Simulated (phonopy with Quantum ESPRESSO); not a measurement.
# Atomic motion in the optical modes of PtS₂

A single layer of PtS₂ with a hexagonal cell, 2.8 Å from its lowest to its highest nuclei; a = 3.401 Å in the plane. The arrows show how the atoms move in two of the vibrations at the zone centre; half a period later all arrows turn round. Modes computed with LDA in Quantum ESPRESSO and phonopy from the forces in 1 × 1 × 1 supercells with displaced atoms.

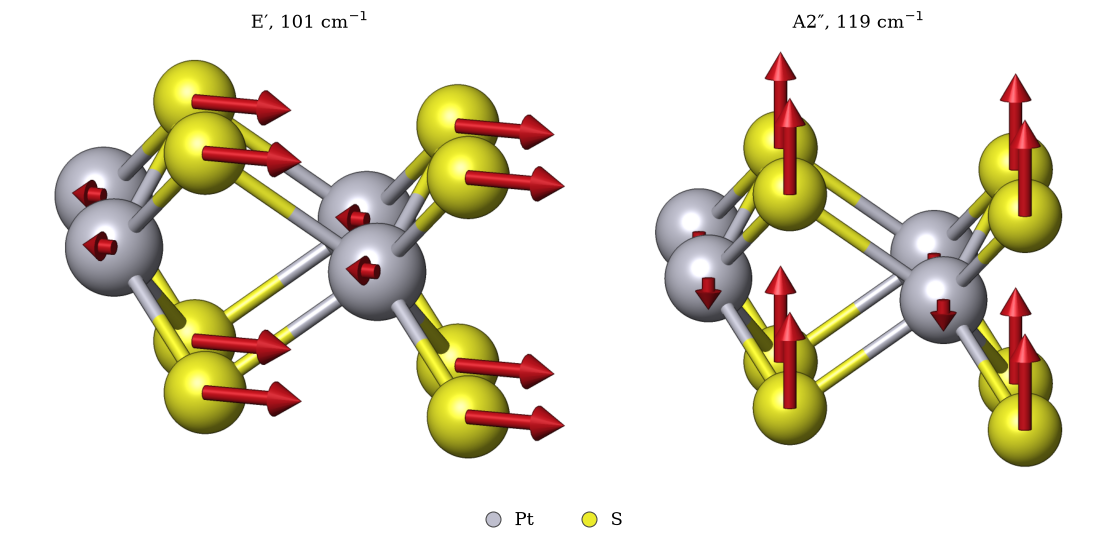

- The E′ mode at 101 cm⁻¹ is twofold, so the motion can also point elsewhere; in it S has 75 % of the kinetic energy.
- The A2″ mode at 119 cm⁻¹: S has 75 % of the kinetic energy.

Measured cost: 5.2 min on 4 threads of Arm Neoverse N1, shared host (Quantum ESPRESSO, forces on displaced supercells, LDA, PtS2, 3 atoms, k-mesh 15×15×1, supercell 1×1×1).

[This study's Quantum ESPRESSO runs used version 7.5.]
